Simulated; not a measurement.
# Vibrational modes of C

A single layer of C with a hexagonal cell, flat, a = 2.459 Å in the plane. Drawn is one of the zone-centre modes. The arrows give direction and relative size of each atom's displacement. Modes computed with PBEsol by linear response (a plane-wave cutoff of 420 eV and 21 × 21 × 1 k-points).

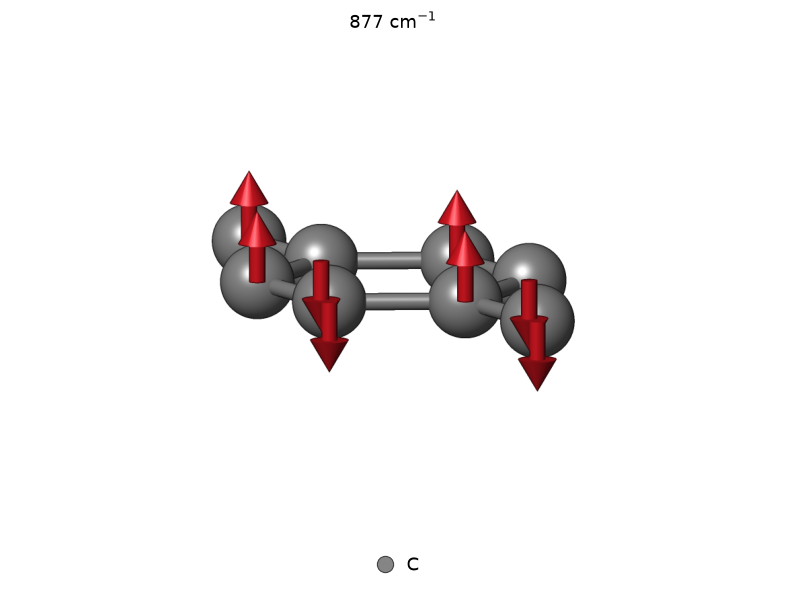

The mode at 877 cm⁻¹.

Cost of the run (DFPT phonons, PBEsol, C, 2 atoms, k-mesh 21×21×1, cutoff 420 eV): 6.3 s of wall time on 8 threads of Arm Neoverse V1, shared host.
